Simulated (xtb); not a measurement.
# C5H8 (cyclopentene): GFN2-xTB

Aim: the vertical singlet–triplet gap of C5H8 (cyclopentene) at GFN2-xTB, from 2 runs. 

The results are computed with xtb 6.7.1 later snapshot.

9 further runs of the same task are left out: 9 set aside as unsound or not needed.

### Step 1. The structure to begin with

C5H8 has 13 atoms, charge 0, and is taken as a singlet. SMILES: `C1=CCCC1`. Geometry: relaxed at GFN2-xTB. This is one conformer, not always the lowest.

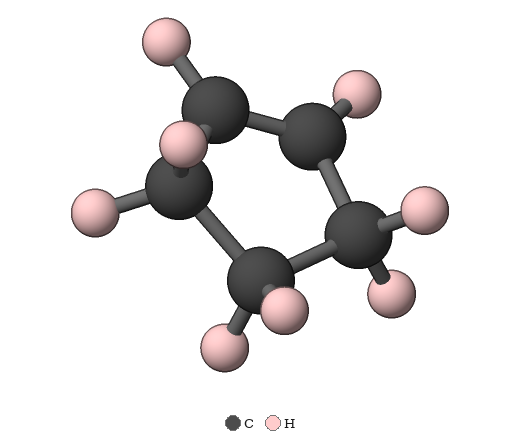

Viewed from a chosen angle; carbon dark grey, hydrogen pink.

### Step 2. Energy and gradient at GFN2-xTB

The input, .CHRG:

```
0
```

The input, .UHF:

```
0
```

The input, input.xyz:

```xyz
13

C     -0.771140     1.083210     0.246870
C     -0.713460     0.114490     1.142880
C      0.244800    -0.967300     0.741270
C      0.554000    -0.642170    -0.729680
C      0.139340     0.826990    -0.917640
H     -1.363600     1.979520     0.310410
H     -1.250670     0.072680     2.074870
H     -0.181720    -1.963560     0.865870
H      1.144020    -0.914820     1.362500
H      1.600840    -0.809280    -0.977510
H     -0.050380    -1.277340    -1.378480
H     -0.354470     1.000180    -1.874810
H      1.002420     1.497400    -0.866550
```

The run is started by

```sh
$ xtb input.xyz --gfn 2 --grad --json > run.log 2> xtb.err
```

Standard output:

```text
* xtb version 6.7.1
[...]
          :  # basis functions                  28          :
[...]
          :  # electrons                        28          :
[...]
          :  Hamiltonian                  GFN2-xTB          :
[...]
          :  net charge                          0          :
          :  unpaired electrons                  0          :
[...]
   *** convergence criteria satisfied after 9 iterations ***
[...]
         ::                     SUMMARY                     ::
         :::::::::::::::::::::::::::::::::::::::::::::::::::::
         :: total energy             -14.760503050424 Eh    ::
         :: gradient norm              0.000679735878 Eh/a0 ::
         :: HOMO-LUMO gap              5.092559043942 eV    ::
         ::.................................................::
         :: SCC energy               -15.007997512699 Eh    ::
         :: -> isotropic ES            0.001954211894 Eh    ::
         :: -> anisotropic ES          0.003577431876 Eh    ::
         :: -> anisotropic XC          0.010259557866 Eh    ::
         :: -> dispersion             -0.007088950747 Eh    ::
         :: repulsion energy           0.247494462275 Eh    ::
         :: add. restraining           0.000000000000 Eh    ::
         :: total charge               0.000000000000 e     ::
         :::::::::::::::::::::::::::::::::::::::::::::::::::::
[...]
        14        2.0000           -0.3789087             -10.3106 (HOMO)
        15                         -0.1917606              -5.2181 (LUMO)
[...]
     #   Z          covCN         q      C6AA      α(0)
     1   6          2.938    -0.041    29.007     8.833
     2   6          2.938    -0.040    29.005     8.833
     3   6          3.843    -0.056    21.542     6.602
     4   6          3.837    -0.057    21.573     6.608
     5   6          3.843    -0.056    21.543     6.603
     6   1          0.926     0.025     2.657     2.549
     7   1          0.926     0.025     2.658     2.549
     8   1          0.924     0.033     2.545     2.495
     9   1          0.924     0.036     2.496     2.471
    10   1          0.925     0.029     2.597     2.520
    11   1          0.924     0.031     2.569     2.507
    12   1          0.924     0.033     2.546     2.495
    13   1          0.924     0.037     2.496     2.471
[...]
     #   Z sym  total        # sym  WBO       # sym  WBO       # sym  WBO
 ---------------------------------------------------------------------------
     1   6      3.990 --     2      1.932     5      1.022     6      0.970
     2   6      3.990 --     1      1.932     3      1.023     7      0.970
     3   6      3.998 --     2      1.023     4      1.003     8      0.972
                             9      0.963
     4   6      3.998 --     3      1.003     5      1.003    11      0.984
                            10      0.983
     5   6      3.998 --     1      1.022     4      1.003    12      0.972
                            13      0.963
     6   1      0.999 --     1      0.970
     7   1      0.999 --     2      0.970
     8   1      0.999 --     3      0.972
     9   1      0.999 --     3      0.963
    10   1      0.999 --     4      0.983
[...]
molecular dipole:
                 x           y           z       tot (Debye)
 q only:        0.090      -0.050      -0.060
   full:        0.108      -0.049      -0.059       0.337
molecular quadrupole (traceless):
[...]
          | TOTAL ENERGY              -14.760503050424 Eh   |
          | GRADIENT NORM               0.000679735878 Eh/α |
          | HOMO-LUMO GAP               5.092559043942 eV   |
           -------------------------------------------------
[...]
```

Standard error:

```text
normal termination of xtb
```

Run time: 0.021 s. Hardware: 1 thread of Arm Neoverse V2, shared host.

### Step 3. The triplet

The input, in.coord:

```
$coord angs
    -0.7711400     1.0832100     0.2468700  C
    -0.7134600     0.1144900     1.1428800  C
     0.2448000    -0.9673000     0.7412700  C
     0.5540000    -0.6421700    -0.7296800  C
     0.1393400     0.8269900    -0.9176400  C
    -1.3636000     1.9795200     0.3104100  H
    -1.2506700     0.0726800     2.0748700  H
    -0.1817200    -1.9635600     0.8658700  H
     1.1440200    -0.9148200     1.3625000  H
     1.6008400    -0.8092800    -0.9775100  H
    -0.0503800    -1.2773400    -1.3784800  H
    -0.3544700     1.0001800    -1.8748100  H
     1.0024200     1.4974000    -0.8665500  H
$end
```

The run is started by

```sh
$ xtb in.coord --json --gfn 2 --chrg 0 --uhf 2 --grad | tee run.log
```

Standard output, shortened:

```text
* xtb version 6.7.1
[...]
          :  # basis functions                  28          :
[...]
          :  # electrons                        28          :
[...]
          :  Hamiltonian                  GFN2-xTB          :
[...]
          :  net charge                          0          :
          :  unpaired electrons                  2          :
[...]
   *** convergence criteria satisfied after 9 iterations ***
[...]
         ::                     SUMMARY                     ::
         :::::::::::::::::::::::::::::::::::::::::::::::::::::
         :: total energy             -14.569893576365 Eh    ::
         :: gradient norm              0.306210661608 Eh/a0 ::
         :: HOMO-LUMO gap              6.807715489886 eV    ::
         ::.................................................::
         :: SCC energy               -14.817388038640 Eh    ::
         :: -> isotropic ES            0.004089907426 Eh    ::
         :: -> anisotropic ES          0.003709610137 Eh    ::
         :: -> anisotropic XC          0.009222011163 Eh    ::
         :: -> dispersion             -0.007033343626 Eh    ::
         :: repulsion energy           0.247494462275 Eh    ::
         :: add. restraining           0.000000000000 Eh    ::
         :: total charge               0.000000000000 e     ::
         :::::::::::::::::::::::::::::::::::::::::::::::::::::
[...]
        15        1.0000           -0.1751217              -4.7653 (HOMO)
        16                          0.0750573               2.0424 (LUMO)
[...]
molecular dipole:
                 x           y           z       tot (Debye)
 q only:        0.321      -0.212      -0.250
   full:        0.386      -0.243      -0.287       1.370
molecular quadrupole (traceless):
[...]
          | TOTAL ENERGY              -14.569893576365 Eh   |
          | GRADIENT NORM               0.306210661608 Eh/α |
          | HOMO-LUMO GAP               6.807715489886 eV   |
           -------------------------------------------------
[...]
```

Standard error:

```text
normal termination of xtb
```

It took 0.022 s on 1 thread of Arm Neoverse V2, shared host.

### Step 4. What came out

Level: GFN2-xTB.

```
                                        quantity          value
                           singlet: total energy   -14.76050 Eh
                          singlet: dipole moment         0.34 D
                            singlet: HOMO energy      -10.31 eV
                            singlet: LUMO energy       -5.22 eV
                          singlet: HOMO–LUMO gap        5.09 eV
                      singlet: dispersion energy  -18.61 kJ/mol
               singlet: largest force on an atom     0.018 eV/Å
         singlet: mean polarisability (D4 model)     57.5 bohr³
                           triplet: total energy   -14.56989 Eh
                          triplet: dipole moment         1.37 D
            triplet: HOMO energy (partly filled)       -4.77 eV
                            triplet: LUMO energy        2.04 eV
                      triplet: dispersion energy  -18.47 kJ/mol
               triplet: largest force on an atom    11.075 eV/Å
         triplet: mean polarisability (D4 model)     57.4 bohr³
vertical energy of the triplet above the singlet       5.187 eV
```

What this shows: The method runs without spin polarisation, so open shells lack the exchange term that lowers high spin: such gaps come out too high and can have the wrong sign. At this shape the triplet lies 5.19 eV (500 kJ/mol) above the singlet. Mulliken charges (triplet) run from -0.07 on C1 to +0.06 on H13.
